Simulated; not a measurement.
# States layer by layer in Sc/Ir(100)

The density of states of Sc/Ir(100), projected onto the atoms of each layer (PBE, 6 × 6 k-points in the plane). Symbols along the top name the layers, the dashed line is the Fermi level. The brightest or darkest 1 % of values share one colour.

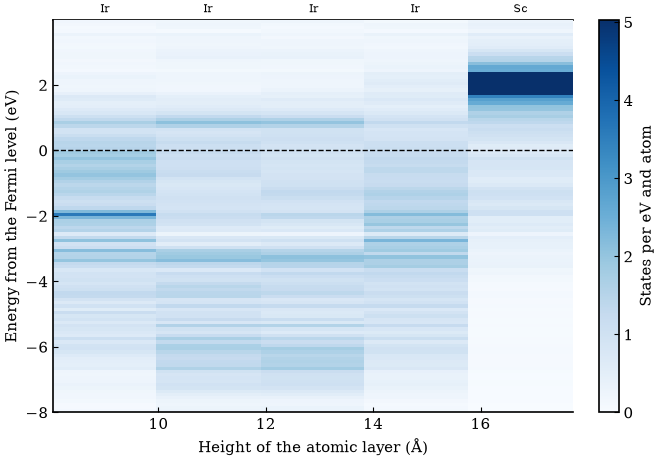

Within 1 eV of the Fermi level the Ir layer at 9.0 Å has the most states, 1.56 per eV and atom, and the Sc layer at 16.7 Å (one atom a cell, where full layers have four) the fewest, 0.89. There is one Sc atom to 29.5 Å² of surface. Sc sits on the upper face alone, at bridge sites; whether it would rather sit elsewhere isn't told here. The lower face is bare. Spin–orbit coupling is left out.

Unless a measurement is named, the values are calculated.

The run (relaxation of atoms and DOS, PBE, ScIr16, 17 atoms, k-mesh 6×6×1, cutoff 420 eV) took 3 min on 8 threads of Intel Xeon 6975P-C (Granite Rapids), shared host.
